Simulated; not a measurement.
## TeWS (2H monolayer (Janus)): the G0W0 gap against the k mesh

How dense a mesh does GW need for TeWS (2H monolayer (Janus)), and how does the time grow?

Main program and level: unnamed code; G0W0 on PBEsol, plane waves, PAW; PAW set soft_1.

## (1) Starting point

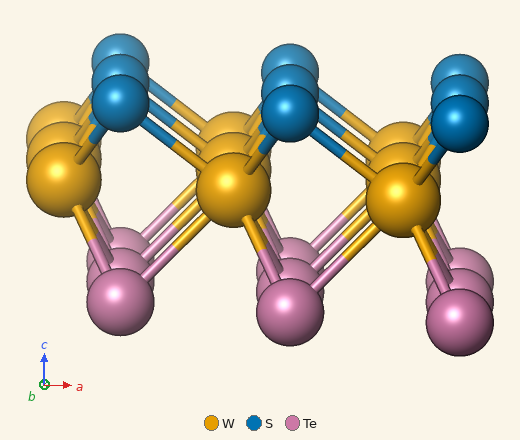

Start, viewed nearly edge on; tungsten orange, sulfur blue, tellurium pink. 3×3×1 cells are drawn.

The cell holds 3 atoms: 1 W, 1 S and 1 Te. Its edges and angles: a = 3.317 Å, b = 3.317 Å, c = 30.000 Å, α = 90.0°, β = 90.0°, γ = 120.0°. Vacuum lies along c.

As a file:

```cif
data_structure
_symmetry_space_group_name_H-M 'P 1'
_symmetry_Int_Tables_number 1
_cell_length_a 3.3167
_cell_length_b 3.3167
_cell_length_c 30.0000
_cell_angle_alpha 90.000
_cell_angle_beta 90.000
_cell_angle_gamma 120.000
_cell_volume 285.80
loop_
_atom_site_label
_atom_site_type_symbol
_atom_site_fract_x
_atom_site_fract_y
_atom_site_fract_z
_atom_site_occupancy
W1 W 0.33333 0.66667 0.50714 1
S2 S 0.66667 0.33333 0.55637 1
Te3 Te 0.66667 0.33333 0.44363 1
```

The structure was relaxed with PBEsol. The runs that relaxed it are not among those shown. Spin-orbit coupling is left out unless a step names it. The Coulomb interaction is cut off across the vacuum.

## (2) The 3×3×1 mesh

G0W0 replaces the xc potential by the self-energy, built once from these orbitals. Only a window of levels is corrected, while the sums run over the empty bands that the input names. This step takes PAW set soft_1 files.

File input.yaml:

```yaml
crystal:
  lattice:
    - [3.3167093228, 0.0, 0.0]
    - [-1.6583546614, 2.8723545305, 0.0]
    - [0.0, 0.0, 30.0]
  atoms:
    - { symbol: W, position: [0.3333333333, 0.6666666667, 0.5071411286] }
    - { symbol: S, position: [0.6666666667, 0.3333333333, 0.5563709437] }
    - { symbol: Te, position: [0.6666666667, 0.3333333333, 0.4436290563] }
  periodic: [true, true, false]
kpoints:
  mp_grid: { grid: [3, 3, 1] }
hamiltonian:
  xc: pbesol
  pseudopotentials: { kind: paw, paw: { folder: soft_1 }, xc_functional: pbe }
scf:
  occupations: { method: fixed }
gw:
  n_empty_bands: 257
  ecut_chi: 54.0
  qp_bands: [v2, c2]
  qp_kpoints: band_edges
  screening: { model: contour_deformation }
```

Started as:

```console
> dft run input.yaml --threads 4 --pin off --max-ram 17510MiB --backend cpu --events-out ev --progress --plain --runs-dir out
```

Numbers of over 12 decimals in the logs are rounded to 6 here.

The log of the run:

```text
Engine: dft, aarch64-unknown-linux-gnu
Pseudopotentials: kind: paw
Pseudopotential: W, paw, valence charge 14, recommended cutoff 420 eV (normal), soft_1/W.paw
Pseudopotential: S, paw, valence charge 6, recommended cutoff 420 eV (normal), soft_1/S.paw
Pseudopotential: Te, paw, valence charge 16, recommended cutoff 420 eV (normal), soft_1/Te.paw
Functional definition: PBEsol
  exchange = pbesol_x
  correlation = pbesol_c
Crystal: 3 atoms, lattice volume = 285.803 Å³
Basis set: ecut = 420 eV, 5657 PW (Γ)
Bands: 22, of which v1, the nominal top of the filled ones, is band 18 counted from 1 (17 counted from 0)
Symmetry: 6 space group operations
Space group: P3m1 (ITA 156), of the structure as read, at distance tolerance 6.6e-5 Å
k-points: 3 of 9 (time reversal used)
Non-local potential: W, projectors of the file, l = 0: 3, l = 1: 2, l = 2: 2, l = 3: 1
Non-local potential: S, projectors of the file, l = 0: 2, l = 1: 2, l = 2: 1
Non-local potential: Te, projectors of the file, l = 0: 2, l = 1: 2, l = 2: 2, l = 3: 1
PAW form: soft (Blöchl's): semilocal exchange-correlation on the pseudo side does not see the compensation charge
PAW frozen core: W, regenerated for the run's functional, and the local potential with it (the file was generated under x = pbe(κ = 0.804, μ = 0.219515), c = pbe(β = 0.066725))
PAW frozen core: S, regenerated for the run's functional, and the local potential with it (the file was generated under x = pbe(κ = 0.804, μ = 0.219515), c = pbe(β = 0.066725))
PAW frozen core: Te, regenerated for the run's functional, and the local potential with it (the file was generated under x = pbe(κ = 0.804, μ = 0.219515), c = pbe(β = 0.066725))
PAW one-centre angular grid: W, 590 points (default); XC on 64 Gauss nodes
PAW one-centre angular grid: S, 110 points (default); XC on 64 Gauss nodes
PAW one-centre angular grid: Te, 590 points (default); XC on 64 Gauss nodes
Initial density: superposition of atomic densities (neutral atoms: chi_scale 0, normalization atom)
Initial wavefunctions: pseudopotential atomic-orbital guess
Functional: x = pbesol(κ = 0.804, μ = 0.123457), c = pbesol(β = 0.046)
SCF iter   1: F=—  HF=-18045.918500 eV  |F-HF|=—  |Δ(HF+E_count)|=         —  Δρ=1.68e-2  dr2=4.17e0  ethr=3.10e-3  ⟨swp⟩=6.7  Hψ=387  notcnv=0  defer=6
preconditioner: auto → Resta (q_TF=auto, 1.932 Å⁻¹)  ε∞=2.3  [insulator: Δε(μ)=1.354 eV  Ē_g=8.332 eV  n_scr=18 (ndim 8)  ℏωp=9.3 eV  f_vac=0.748  ε∞_Penn≈2.3  vacuum switching on, ρ_ref=5.0e-3 e/Å³]
SCF iter   2: F=—  HF=-18046.242563 eV  |F-HF|=—  |Δ(HF+E_count)|=   3.24e-1  Δρ=1.83e-2  dr2=1.08e1  ethr=3.10e-3  ⟨swp⟩=7.3  Hψ=251  notcnv=0  defer=4  recentre
SCF iter   3: F=—  HF=-18045.466103 eV  |F-HF|=—  |Δ(HF+E_count)|=   7.76e-1  Δρ=1.01e-2  dr2=9.38e-1  ethr=3.10e-3  ⟨swp⟩=6.3  Hψ=179  notcnv=0  defer=6
SCF iter   4: F=—  HF=-18045.323539 eV  |F-HF|=—  |Δ(HF+E_count)|=   1.43e-1  Δρ=2.56e-3  dr2=2.32e-2  ethr=2.61e-3  ⟨swp⟩=3.3  Hψ=122  notcnv=0  defer=5
SCF iter   5: F=—  HF=-18045.325507 eV  |F-HF|=—  |Δ(HF+E_count)|=   1.97e-3  Δρ=1.50e-3  dr2=7.31e-3  ethr=6.46e-5  ⟨swp⟩=4.7  Hψ=167  notcnv=0  defer=6
SCF iter   6: F=—  HF=-18045.324465 eV  |F-HF|=—  |Δ(HF+E_count)|=   1.04e-3  Δρ=6.73e-4  dr2=1.19e-3  ethr=2.03e-5  ⟨swp⟩=4.7  Hψ=130  notcnv=0  defer=6
SCF iter   7: F=—  HF=-18045.324564 eV  |F-HF|=—  |Δ(HF+E_count)|=   9.87e-5  Δρ=1.77e-4  dr2=1.19e-4  ethr=3.32e-6  ⟨swp⟩=2.7  Hψ=134  notcnv=0  defer=6
SCF iter   8: F=—  HF=-18045.324576 eV  |F-HF|=—  |Δ(HF+E_count)|=   1.18e-5  Δρ=6.22e-5  dr2=2.07e-5  ethr=3.30e-7  ⟨swp⟩=3.3  Hψ=144  notcnv=0  defer=6
SCF iter   9: F=—  HF=-18045.324585 eV  |F-HF|=—  |Δ(HF+E_count)|=   8.88e-6  Δρ=1.74e-5  dr2=1.59e-6  ethr=5.76e-8  ⟨swp⟩=2.7  Hψ=134  notcnv=0  defer=6
SCF iter  10: F=—  HF=-18045.324585 eV  |F-HF|=—  |Δ(HF+E_count)|=   6.46e-7  Δρ=8.97e-6  dr2=8.63e-7  ethr=4.41e-9  ⟨swp⟩=4.0  Hψ=142  notcnv=0  defer=6
SCF iter  11: F=-18045.324585 eV  HF=-18045.324585 eV  |F-HF|=4.29e-8  |Δ(HF+E_count)|=   4.22e-8  Δρ=5.22e-6  dr2=7.56e-8  ethr=2.78e-10  ⟨swp⟩=11.3  Hψ=469  notcnv=0
SCF 1 converged in 11 iterations: F = -18045.324585 eV  dr2 = 7.56e-8
[...]
NSCF: frozen V_eff on 3 k-points
G₀W₀ screening: q 1/3
[... further progress lines ...]
NSCF: frozen V_eff on 1 k-points
SCF converged after 11 iterations
Free energy (F): -18045.324585 eV
Harris-Foulkes:  -18045.324585 eV  (|F-HF|=4.29e-8)
Internal energy: -18045.324585 eV  (E = F + TS)
E sigma→0 (E₀):  -18045.324585 eV
Fermi energy:    -5.057048 eV
--- Per-component energies (eV) ---
  E_band       = -1019.832136
  E_kinetic    = 702.661601
  E_local      = -75207.750298  (includes V_loc(G=0)·N_el)
  E_nonlocal   = 81.385507
  E_hartree    = 37196.100971
  E_xc         = -476.030292
  E_vxc        = -416.451047  (∫ρ·V_xc dr)
  E_paw        = -13638.075175  (= ΣΔE_a)
  E_vpaw       = -571.865299  (= ΣTr[D̂ρ^β])
  E_aug_tail   = 0.000232  (compensation charges beyond the density's cutoff)
  E_ewald      = 33295.724253
  E_core_change = 0.658618  (= ΣΔE_core)
  E_smearing   = -0.000000  (= −TS)
  E_closure    = -0.000000  (closes the sum)
  Σ components = -18045.324585   (vs F -18045.324585, Δ=0.00e0)
--- Band table (eV) ---
  k-point 0: bands = [... 14 lower, -7.9050, -5.9197, -5.9197, -5.0570, -2.2382 (-2.2382°), -2.2382 (-2.2382°), -1.4187, -1.2505]
  k-point 1: bands = [... 14 lower, -8.0684, -7.2932, -6.1236, -5.9760, -3.4329, -2.7546, -1.6201, -0.8560]
  k-point 2: bands = [... 14 lower, -8.7450, -8.6262, -7.2894, -5.2959, -3.6263, -2.5852, -1.5475, -0.3822]
  ° read free of the cell's end (the report's vacuum.weakly_bound_levels)
--- G₀W₀: contour deformation, 7 samples at zero and on the imaginary axis and 1 off it, 9 q-points, 257 empty bands' worth ---
  eigenvalues of the whole cell's RPA ε∞ on this k-mesh (on a slab, of 1 + 4πα/V) = 1.1834, 4.9054, 4.9054; static W/v taken at q = 0 is 0.401097
  gw.qp_kpoints: band_edges: 3 of 3 stored k-points solved, in 1 pass; an edge of the gap read off the rows below is read off those points alone
    ik  band        ε_KS         Σx   Σc(E_QP)       V_xc       Z   E_QP_lin       E_QP  E_QP is
     0    17     -5.9197   -19.9890     1.5063   -18.7118  0.7099    -5.6925    -5.6906  root
     0    18     -5.0570   -17.6649     1.0727   -16.6833  0.7121    -4.9662    -4.9660  root
     0    19     -2.2382   -13.5645    -3.9733   -18.2293  0.7033    -1.5220    -1.5467  root
     0    20     -2.2382   -13.5645    -3.9733   -18.2293  0.7033    -1.5220    -1.5467  root
     1    17     -6.1236   -18.1316     1.6352   -16.5542  0.7000    -6.0661    -6.0659  root
     1    18     -5.9760   -18.5518     1.6844   -16.9944  0.7165    -5.8496    -5.8490  root
     1    19     -3.4329   -12.9296    -3.7218   -17.2202  0.7180    -2.8488    -2.8641  root
     1    20     -2.7546   -14.8127    -3.9302   -19.4375  0.7050    -2.0306    -2.0601  root
     2    17     -7.2894   -18.7895     2.4947   -16.2973  0.6924    -7.2867    -7.2868  root
     2    18     -5.2959   -18.1317     1.0209   -17.2695  0.7127    -5.1380    -5.1372  root
     2    19     -3.6263   -14.5784    -4.1843   -19.4934  0.7029    -2.8673    -2.8957  root
     2    20     -2.5852   -13.0596    -3.8241   -17.4601  0.7150    -1.9911    -2.0088  root
```

Wall time 18 s (4 threads of Arm Neoverse V2, shared host); peak memory 1.6 GiB; 63 s of CPU time.

Numbers from this step:

```yaml
bands_summed: 275
plane_waves_in_the_screening_matrix: 209
q_points_in_the_mesh: 9
g0w0_gap_on_the_mesh: 2.070 eV
k_of_the_valence_top: 0, 0, 0
k_of_the_conduction_bottom: 0.3333, 0.3333, 0
starting_gap_on_the_mesh: 1.431 eV
z_at_the_valence_top: 0.7121
z_at_the_conduction_bottom: 0.7029
least_direct_g0w0_gap_on_the_computed_points: 2.242 eV
```

The gap on the mesh goes from 1.43 eV to 2.07 eV, a correction of +0.64 eV. Between the two edge states, bare exchange in place of the xc potential would open the gap by 5.90 eV, and correlation takes back 5.26 eV.

## (3) The 6×6×1 mesh

A second mesh at equal bands and cutoff isolates the sampling error.

Changes to input.yaml since step 2:

```diff
@@ -11,3 +11,3 @@
 kpoints:
-  mp_grid: { grid: [3, 3, 1] }
+  mp_grid: { grid: [6, 6, 1] }
 hamiltonian:
```

The log of the run:

```text
[...]
Crystal: 3 atoms, lattice volume = 285.803 Å³
Basis set: ecut = 420 eV, 5657 PW (Γ)
Bands: 22, of which v1, the nominal top of the filled ones, is band 18 counted from 1 (17 counted from 0)
Symmetry: 6 space group operations
[...]
k-points: 7 of 36 (time reversal used)
[...]
SCF iter   1: F=—  HF=-18045.848784 eV  |F-HF|=—  |Δ(HF+E_count)|=         —  Δρ=1.70e-2  dr2=3.58e0  ethr=3.10e-3  ⟨swp⟩=7.3  Hψ=932  notcnv=0  defer=13
[...]
SCF iter  11: F=-18045.302888 eV  HF=-18045.302888 eV  |F-HF|=2.52e-8  |Δ(HF+E_count)|=   1.03e-8  Δρ=1.21e-6  dr2=2.73e-8  ethr=2.78e-10  ⟨swp⟩=2.7  Hψ=319  notcnv=0
SCF 1 converged in 11 iterations: F = -18045.302888 eV  dr2 = 2.73e-8
[...]
NSCF: frozen V_eff on 7 k-points
G₀W₀ screening: q 1/7
[... further progress lines ...]
SCF converged after 11 iterations
Free energy (F): -18045.302888 eV
[...]
0    17     -5.9748   -19.7649     1.1454   -18.7653  0.7286    -5.8296    -5.8291  root
     0    18     -5.0860   -17.6605     0.9439   -16.7118  0.7280    -5.0909    -5.0909  root
     0    19     -2.2810   -13.7313    -3.7368   -18.2395  0.7205    -1.4858    -1.5095  root
     0    20     -2.2810   -13.7313    -3.7368   -18.2395  0.7205    -1.4858    -1.5095  root
     1    17     -6.2382   -19.3603     1.2749   -18.1933  0.7259    -6.1307    -6.1304  root
     1    18     -5.3630   -18.3306     1.2011   -17.1480  0.7242    -5.3445    -5.3445  root
     1    19     -2.9864   -12.5077    -3.4131   -16.6222  0.7403    -2.2665    -2.2850  root
     1    20     -2.3420   -13.2235    -3.8786   -17.8573  0.7284    -1.5648    -1.5869  root
[...]
6    17     -7.2903   -18.8660     2.4027   -16.3259  0.7110    -7.4276    -7.4277  root
     6    18     -5.3802   -17.8173     0.5667   -17.3424  0.7312    -5.2886    -5.2883  root
     6    19     -3.6986   -15.2264    -3.4983   -19.5152  0.7261    -2.8877    -2.9081  root
     6    20     -2.6184   -13.0126    -3.7301   -17.4595  0.7310    -1.8811    -1.9015  root
[key lines of the parts left out:]
Fermi energy:    -5.085993 eV
```

Elapsed: 70 s, on 4 threads; peak memory 2.1 GiB; 4.5 min of CPU time.

Numbers from this step:

| Item | Value |
| --- | --- |
| bands summed | 275 |
| plane waves in the screening matrix | 209 |
| q-points in the mesh | 36 |
| G0W0 gap on the mesh | 2.069 eV |
| k of the valence top | 0, 0, 0 |
| k of the conduction bottom | 0.1667, 0.1667, 0 |
| starting gap on the mesh | 1.368 eV |
| Z at the valence top | 0.7280 |
| Z at the conduction bottom | 0.7404 |
| least direct G0W0 gap on the computed points | 2.380 eV |

Against the run with 3×3×1 mesh, 257 empty bands, screening to 54 eV, PAW set soft_1 files, the gap moves by −0.001 eV, while the start moved by −0.06 eV. A band edge is found at another k point on this mesh.

## (4) The 9×9×1 mesh

Changes to input.yaml since step 3:

```diff
@@ -11,3 +11,3 @@
 kpoints:
-  mp_grid: { grid: [6, 6, 1] }
+  mp_grid: { grid: [9, 9, 1] }
 hamiltonian:
```

The log of the run:

```text
[...]
Crystal: 3 atoms, lattice volume = 285.803 Å³
Basis set: ecut = 420 eV, 5657 PW (Γ)
Bands: 22, of which v1, the nominal top of the filled ones, is band 18 counted from 1 (17 counted from 0)
Symmetry: 6 space group operations
[...]
k-points: 12 of 81 (time reversal used)
[...]
1    20     -2.2007   -12.5545    -3.6713   -16.9889  0.7311    -1.4179    -1.4377  root
[...]
11    17     -7.2916   -18.8760     2.3961   -16.3262  0.7111    -7.4457    -7.4454  root
    11    18     -5.3825   -17.7446     0.4884   -17.3426  0.7341    -5.2962    -5.2960  root
    11    19     -3.6997   -15.3095    -3.4116   -19.5155  0.7294    -2.8871    -2.9053  root
    11    20     -2.6199   -13.0089    -3.7167   -17.4597  0.7330    -1.8655    -1.8858  root
[key lines of the parts left out:]
SCF converged after 11 iterations
Free energy (F): -18045.304219 eV
Fermi energy:    -5.086406 eV
```

Elapsed: 3.5 min, on 4 threads; peak memory 2 GiB; 13 min of CPU time.

Numbers from this step:

- bands summed: 275
- plane waves in the screening matrix: 209
- G0W0 gap on the mesh: 2.143 eV
- k of the valence top: 0, 0, 0
- k of the conduction bottom: 0.1111, 0.2222, 0
- starting gap on the mesh: 1.387 eV
- least direct G0W0 gap on the computed points: 2.391 eV

Against the run with 6×6×1 mesh, 257 empty bands, screening to 54 eV, PAW set soft_1 files, the gap moves by +0.07 eV. A band edge is found at another k point on this mesh.

## (5) The meshes together

Times are wall times on 4 threads of Arm Neoverse V2, shared host, good to a factor of about two.

```
 mesh  points  irreducible  start (eV)  G0W0 (eV)  shift (eV)  mean of 1 + 4πα/V (set by the cell height)     time
3×3×1       9            3       1.431      2.070      +0.640                                        3.66     18 s
6×6×1      36            7       1.368      2.069      +0.702                                        3.40     70 s
9×9×1      81           12       1.387      2.143      +0.756                                        3.34  3.5 min
```

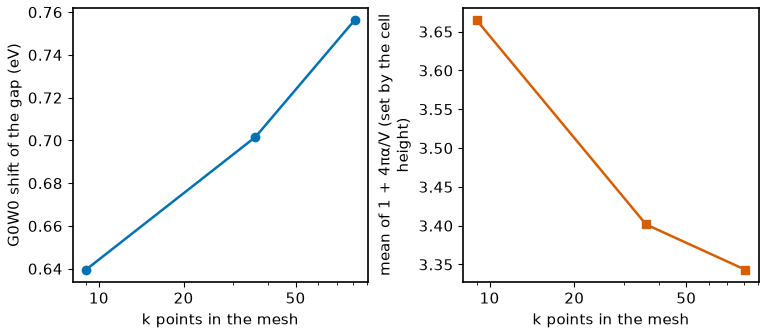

Shift and screening against the mesh.

## (6) Summary of results

* 3×3×1: 2.070 eV (shift +0.640)
* 6×6×1: 2.069 eV (shift +0.702)
* 9×9×1: 2.143 eV (shift +0.756)
* settings: PBEsol start, 257 empty bands, 54 eV

**Reading.** The shift is +0.64 eV on 3×3×1 and +0.76 eV on 9×9×1. On 9×9×1 the edges lie at Γ and (0.111, 0.222, 0.000), on 6×6×1 at Γ and (0.167, 0.167, 0.000), so these two shifts belong to different pairs of states. The mean of 1 + 4πα/V (set by the cell height) ranges from 3.34 to 3.66 and ends at 3.34. On 9×9×1 the states that bound the G0W0 gap lie 1.415 eV apart in the start, so part of the shift is a change of edge. The starting gap changes too, by 0.06 eV, since the meshes hold different points and converge the density differently. From 9 to 81 points the time grows 12-fold. Bands and cutoff are modest here, so the values stand off the basis limit. The mesh in the plane is coarse for a sheet; gap and any exciton binding can still move on denser ones. The many-body steps are scalar-relativistic: spin-orbit coupling is not in them.

[Paths, hosts, dates, memory and timing lines, banners, echoed tables and standing remarks are left out of the program output.]

[Logs are printed without paths, hosts, clocks, repeated set-up lines and the standing remarks that a program may print on its own settings, such as how far it seeks lower states.]

[Runs of the session that timed out or met a known fault of the program may be left out.]

[Cells called generated may have been cut or substituted from an entry of the Crystallography Open Database or the Materials Project.]

[Hosts, paths, dates, database ids (printed as entryN), source tags and the programs' standing remarks are cut or masked in the printed files.]
